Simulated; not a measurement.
Input

```
crystal:
  periodic: [false, false, false]
  atoms:
    - {symbol: C, position_ang: [-0.650905, -0.439201, -0.165359]}
    - {symbol: O, position_ang: [-1.292159, 0.676113, -0.734908]}
    - {symbol: H, position_ang: [-0.527785, -0.359093, 0.933978]}
    - {symbol: H, position_ang: [0.356653, -0.504112, -0.604609]}
    - {symbol: H, position_ang: [-1.167143, -1.397273, -0.379172]}
    - {symbol: H, position_ang: [-2.177150, 0.740896, -0.355212]}
basis:
  gaussian: {orbitals: def2-TZVPD}
output: {forces: true, orbitals: {seedname: orbitals}}
hamiltonian: {xc: pbe0}
magnetization: {spin_polarized: false}
```

Launched as:

```sh
dft run input.yaml --threads 1 --pin off --max-ram 2610MiB --events-out events.jsonl --progress --plain --runs-dir runs
```

Geometry: B3LYP-D3(BJ)/def2-SVP.

Level of theory: isolated molecule in a Gaussian basis; Kohn-Sham density functional theory, functional PBE0.

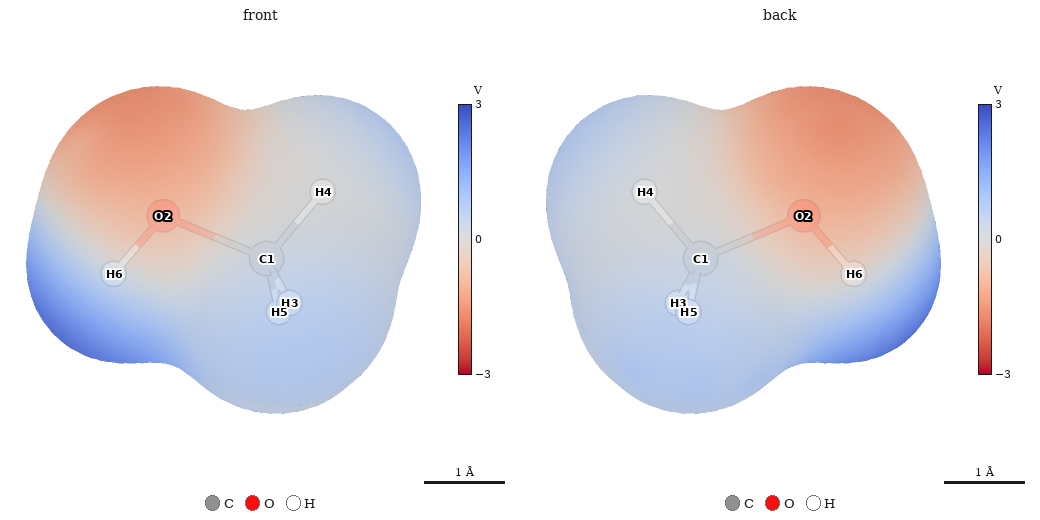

CH4O. The electrostatic potential painted on the density surface at 0.002 e/bohr³, seen from the front and from behind; the colour scale runs from red (negative) to blue (positive).

### Where is the surface potential most negative and most positive?

The most negative region (about −1.6 V, or −37 kcal/mol for a unit charge) lies over O2, the most positive (about +2.3 V, or +53 kcal/mol for a unit charge) over H6. O2 is a likely acceptor of a hydrogen bond.

### What dipole moment does the calculation give?

Its dipole moment is 1.62 D.

Cost: the run behind this (6 atoms in its input) took 4.2 s of wall time on one thread of AMD EPYC (Zen 3). The host was shared with other jobs. The program was a development build.
